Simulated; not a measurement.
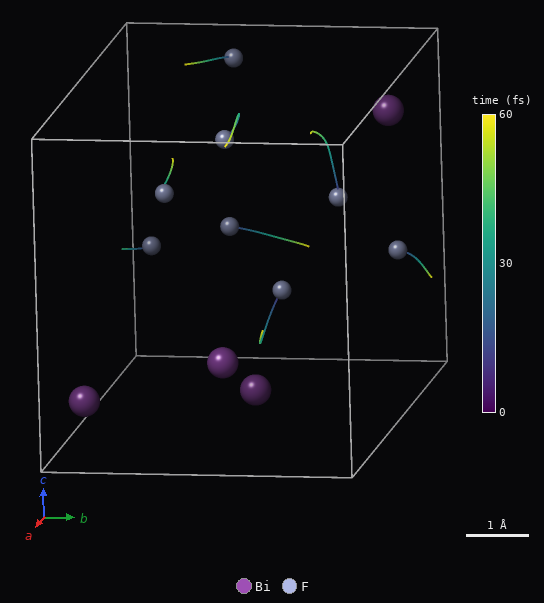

Molecular dynamics of an amorphous cell of composition BiF$_{2}$ (12 atoms in the cell), 60 fs long. Lines trace each atom's path, coloured by time; spheres stand at the starting positions. Seen slightly off an axis in the simulation cell.

Theory: DFT, PAW plane waves, PBE. Run with plane-wave cutoff 420 eV; k-point mesh 2 × 3 × 3; Fermi-Dirac smearing 0.05 eV; constant energy (NVE); velocities drawn for 100 K; time step 1.5 fs.

What do the traces tell about the motion?

In the second half of the run the atoms are, in the root-mean-square, this far from where they began (common drift taken out): F 0.86 Å, Bi 0.10 Å. The run lasts only 60 fs, too short to tell vibration from diffusion. Over the second half the temperature averages 3965 K (spread ±162 K). It is well above the start because potential energy is released as heat. The potential energy in the second half lies on average 459 meV per atom below the first frame. The total energy stays between −0.97 and 0 meV per atom of its start. A straight-line fit has a slope that amounts to −0.38 meV per atom over 60 fs (0.1 % of the mean kinetic energy), and the ripple about it is 0.2 % of the kinetic energy's fluctuation. With a drift under 2 % and a ripple under 7 %, the integration is accurate.

Limits of the set-up: the k-point mesh may be coarse for a cell with partly filled bands; the periodic images lie only 5.1 Å apart, so the values are limited by the cell's size.

Cost: 2.4 min on 2 threads of Intel(R) Xeon(R) Platinum 8488C (Sapphire Rapids) (shared host), peak memory 0.61 GiB.
